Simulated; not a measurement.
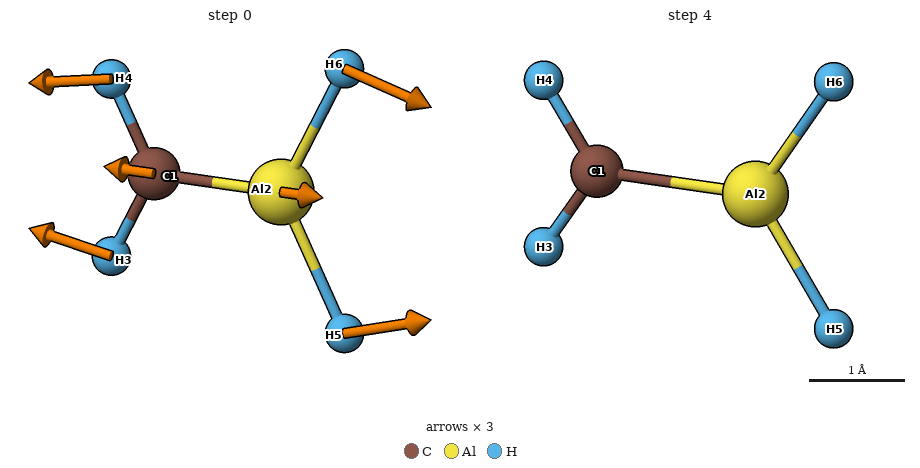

The structure of CH₄Al (charge −1) before (left) and after (right) a relaxation, at one scale. The orange arrows give the displacements, 3 times their true length.

Style: ball-and-stick. Shown at a tilt.

These are results of RKS PBE-D4/def2-SVPD, not measurements. (force threshold 0.03 eV/Å; at most 250 steps)

Describe what moved and what it gained.

Answer. After 4 geometry steps the energy has fallen by 66.0 kcal/mol. The largest force component goes from 17 to 0.021 eV/Å. The largest moves after the best rigid fit, 0.36 Å, are those of H5 and H6. Largest moves by element: H 0.36 Å, C 0.20 Å, Al 0.17 Å. Some distances before and after: C1–Al2 1.488 → 1.854 Å, C1–H3 1.096 → 1.109 Å, Al2–H5 1.636 → 1.641 Å. Among the angles between lasting bonds that change: H3–C1–H4 126.1° → 111.6°, H5–Al2–H6 126.2° → 112.2°, Al2–C1–H3 117.0° → 124.2°.

The run behind this (6 atoms in its input) took 9 s of wall time on 2 threads of Intel Xeon at 2.5 GHz. Launch command: `dft run in.yaml --threads 2 --pin off --events-out ev --progress --plain --max-ram 4352MiB`. The host was shared with other jobs. The program was a development build.
